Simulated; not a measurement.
# Where Sr sits on Al(111)

Sr atoms on one face of an Al(111) slab of four planes, one for every 16 atoms of the outermost plane. The atoms were relaxed with PBE. Deeper planes are drawn paler.

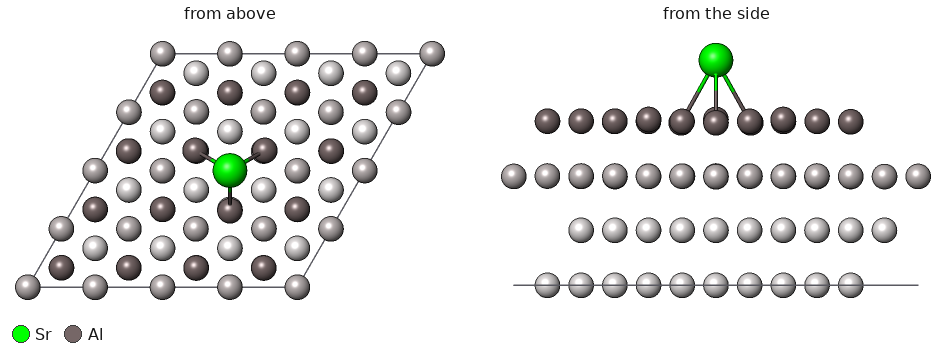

Each Sr sits in a hollow between three atoms, 2.60 Å above the outermost plane of Al, with Sr–Al distances of 3.16 Å. An atom of the second plane lies straight below, which makes it the hcp hollow. Whether another site would be lower in energy isn't told by this run.

Cost of the run (relaxation of atoms, PBE, SrAl64, 65 atoms, k-mesh 3×3×1, cutoff 420 eV): 5.1 min of wall time on 4 threads of Arm Neoverse V2, shared host.
